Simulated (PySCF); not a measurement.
**NMR shielding calculation of NH₃**

NH₃, SMILES N, computed with GIAO LC-wPBE/Sadlej pVTZ NMR shielding, non-relativistic, gas phase (PySCF 2.14.0).

The geometry comes from this level: GFN2-xTB. Figures and captions count atoms from 1; the log counts them from 0 in places.

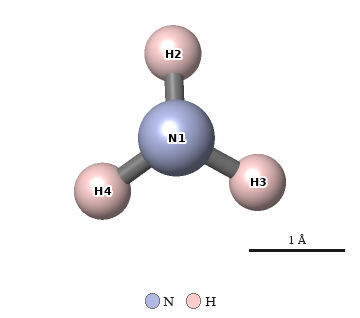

Figure 1. The structure (ball-and-stick view, seen on its broad side; atoms are numbered from 1 in the order of the input). Bond lengths as drawn: H–N 1.01 Å.

## The input
```
{"job": {"kind": "nmr", "xc": "LC-wPBE", "basis": "Sadlej pVTZ", "pop": false}, "charge": 0, "multiplicity": 1}
N      0.005567     0.002694     0.269341
H      0.924501    -0.196064    -0.106804
H     -0.630350    -0.700539    -0.086466
H     -0.289484     0.898682    -0.098925
```

The first line tells a small driver script what to run in PySCF; the rest is the geometry in Å.

Command:
```bash
OMP_NUM_THREADS=1 python <driver script> task.json out
```

## Output
```
coarse grid: 2928 points
cycle   1  E = -56.5180779172  dE = -1.296e-01  |g| = 3.070e-01  |ddm| = 2.745e+00
cycle   2  E = -56.5287503749  dE = -1.067e-02  |g| = 2.476e-01  |ddm| = 4.471e-01
cycle   3  E = -56.5408846862  dE = -1.213e-02  |g| = 2.113e-02  |ddm| = 2.004e-01
cycle   4  E = -56.5410082363  dE = -1.236e-04  |g| = 4.654e-03  |ddm| = 2.272e-02
cycle   5  E = -56.5410210851  dE = -1.285e-05  |g| = 8.175e-04  |ddm| = 9.272e-03
cycle   6  E = -56.5410216956  dE = -6.106e-07  |g| = 1.376e-04  |ddm| = 2.204e-03
final grid: 27112 points
cycle   7  E = -56.5418673843  dE = -9.763e-06  |g| = 4.066e-03  |ddm| = 2.025e-02
cycle   8  E = -56.5418682845  dE = -9.002e-07  |g| = 3.713e-03  |ddm| = 6.739e-03
cycle   9  E = -56.5418709855  dE = -2.701e-06  |g| = 1.428e-04  |ddm| = 2.880e-03
cycle  10  E = -56.5418710005  dE = -1.505e-08  |g| = 3.473e-05  |ddm| = 2.504e-04
cycle  11  E = -56.5418710019  dE = -1.368e-09  |g| = 1.024e-05  |ddm| = 7.303e-05
cycle  12  E = -56.5418710020  dE = -1.197e-10  |g| = 1.661e-06  |ddm| = 2.508e-05
```

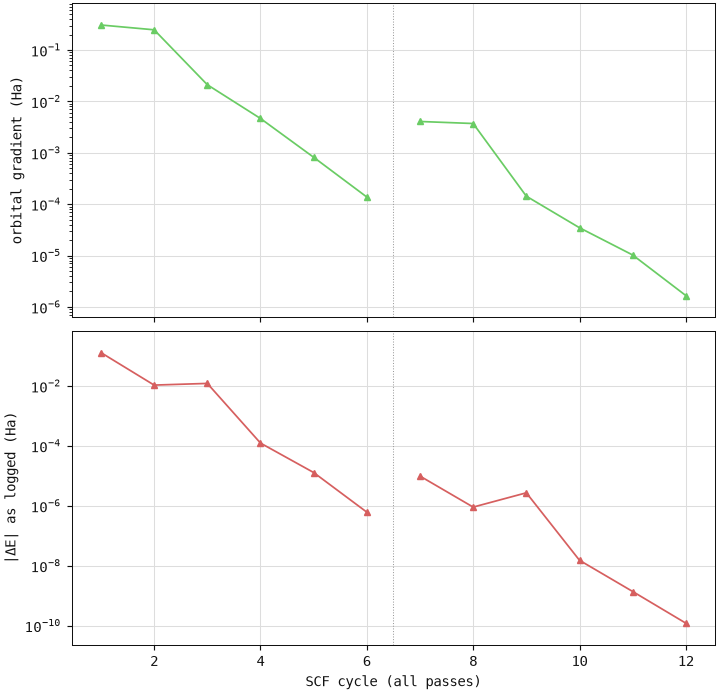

Figure 2. Convergence of the self-consistent field: orbital gradient and size of the energy change against the SCF cycle. The dotted line marks the change from a coarse to the final integration grid. The first 6 cycles use a coarse grid, the final grid takes over at cycle 7, and the field converges after 12 cycles in all.

```
converged SCF energy = -56.5418710020

GIAO shielding tensors (ppm)
atom      isotropic    diamagn.    paramagn.     s11        s22        s33       span
  0 N      274.708     247.955      26.753    251.466    286.320    286.338     34.872
  1 H       32.063      27.339       4.725     26.625     27.548     42.017     15.391
  2 H       32.060      27.332       4.729     26.623     27.545     42.012     15.389
  3 H       32.061      27.336       4.725     26.624     27.545     42.013     15.389
```

## Results in brief

```json
{"quantity": "outcome", "value": "converged"}
{"quantity": "total energy", "value": "−56.541871 hartree"}
{"quantity": "HOMO", "value": "−10.61 eV"}
{"quantity": "LUMO", "value": "0.95 eV"}
{"quantity": "dipole moment", "value": "1.56 D"}
{"quantity": "isotropic shielding, N", "value": "274.7 ppm"}
{"quantity": "isotropic shielding, H", "value": "32.1 ppm"}
{"quantity": "hardware", "value": "1 CPU thread, shared host"}
{"quantity": "wall time", "value": "0.93 s"}
{"quantity": "peak memory", "value": "0.29 GiB"}
```

Hardware: one thread of Intel Xeon at 2.3 GHz. The machine was shared with other jobs.
